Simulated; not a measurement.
# BLYP/6-311+G(d,p) run of C3O2 (carbon suboxide)

Aim: the electronic atomisation energy of C3O2 (carbon suboxide) at BLYP/6-311+G**, from 3 runs. 

The results are computed with an electronic-structure code.

39 further runs of the same task are left out: 5 that didn't finish, 34 set aside as unsound or not needed.

### 1 The molecule

C3O2 has 5 atoms, charge 0, and is taken as a singlet. SMILES: `O=C=C=C=O`. The shape is that of a PBE0-D4/def2-TZVP optimisation.

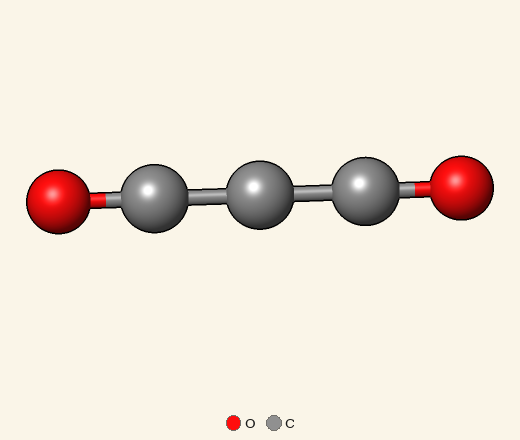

Viewed from a chosen angle; oxygen red, carbon grey.

### 2 The energy at BLYP/6-311+G(d,p)

run.yaml reads:

```yaml
crystal:
  periodic: [false, false, false]
  atoms:
    - {symbol: O, position_ang: [0.309400, -2.066800, 1.252900]}
    - {symbol: C, position_ang: [0.166300, -1.090000, 0.652600]}
    - {symbol: C, position_ang: [0.008600, -0.014800, -0.008100]}
    - {symbol: C, position_ang: [-0.146600, 1.060500, -0.669200]}
    - {symbol: O, position_ang: [-0.287900, 2.037500, -1.269700]}
basis:
  gaussian:
    orbitals: 6-311+G_st__st_.json
total_charge: 0
magnetization:
  spin_polarized: false
hamiltonian:
  xc: {name: BLYP}
accuracy: high
output: {orbitals: {seedname: orbitals}}
```

The basis set 6-311+G** is read from a file made from the Basis Set Exchange's data (not shown).

On the command line:

```sh
$ dft run run.yaml --threads 1 --pin off --max-ram 3480MiB --events-out events.jsonl --progress --plain --runs-dir runs
```

The log of the run:

```text
Warning: RAYON_NUM_THREADS=1 ignored (pool sized by the plan → 1); use --threads N
Functional definition: BLYP
  name "BLYP"
  parameter beta = 0.0042
  parameter a = 0.04918
  parameter b = 0.132
  parameter c = 0.2533
  parameter d = 0.349
  exchange = b88_x(beta = beta)
  correlation = lyp_c(a = a, b = b, c = c, d = d)
1715 factors; integrals over basis functions are off by at most 2.2e-8 eV
mean field evaluation 1: about -7196.4588 eV, gradient 6.6e1 eV
mean field evaluation 2: about -7190.8441 eV, gradient 8.2e1 eV
mean field evaluation 4: about -7204.6848 eV, gradient 1.1e1 eV
mean field evaluation 8: about -7204.9402 eV, gradient 2.0e-1 eV
mean field evaluation 16: about -7204.9403 eV, gradient 1.3e-5 eV
mean field -7204.94032142 eV, -264.7766731283 hartree, gradient 3.2e-8 eV, S^2 0.000000; 0 other end points of the search recorded, 0 dependent functions left out
reference -7204.94037097 eV, -264.7766749493 hartree; 17, 17 occupied and 93, 93 virtual orbitals, 1715 factors
Total energy: -7204.94037097 eV, -264.7766749493 hartree
```

Wall time 6.3 s (1 thread of Arm Neoverse V2, shared host); peak memory 0.23 GiB.

### 3 The C atom, same level

in.yaml reads:

```yaml
crystal:
  periodic: [false, false, false]
  atoms:
    - symbol: C
      position_ang: [0.000000, 0.000000, 0.000000]
basis:
  gaussian:
    orbitals: 6-311+G_st__st_.json
accuracy: high
magnetization:
  spin_polarized: true
  initial_magnetization: 2
hamiltonian:
  xc: {name: BLYP}
```

The basis set 6-311+G** is read from a file made from the Basis Set Exchange's data (not shown).

Run the same way, it converges to -37.84447 Eh (log not shown).

### 4 The O atom

molecule.yaml reads:

```yaml
crystal:
  periodic: [false, false, false]
  atoms:
    - {symbol: O, position_ang: [0.000000, 0.000000, 0.000000]}
basis:
  gaussian:
    orbitals: 6-311+G_st__st_.json
magnetization:
  spin_polarized: true
  initial_magnetization: 2
hamiltonian:
  xc: {name: BLYP}
accuracy: high
```

The basis set 6-311+G** is read from a file made from the Basis Set Exchange's data (not shown).

Run the same way, it converges to -75.07927 Eh (log not shown).

### 5 Results

Level: BLYP/6-311+G**.

| quantity | value |
| --- | --- |
| molecule: total energy | -264.77667 Eh |
| molecule: HOMO energy | -7.14 eV |
| molecule: LUMO energy | -2.60 eV |
| molecule: HOMO–LUMO gap | 4.54 eV |
| C atom: total energy | -37.84447 Eh |
| C atom: ⟨S²⟩ | 2.003 |
| O atom: total energy | -75.07927 Eh |
| O atom: ⟨S²⟩ | 2.003 |
| electronic atomisation energy | 29.517 eV |

**Reading.** Taking the molecule apart into free atoms costs 29.52 eV (2848 kJ/mol), before zero-point energy and without spin-orbit coupling.
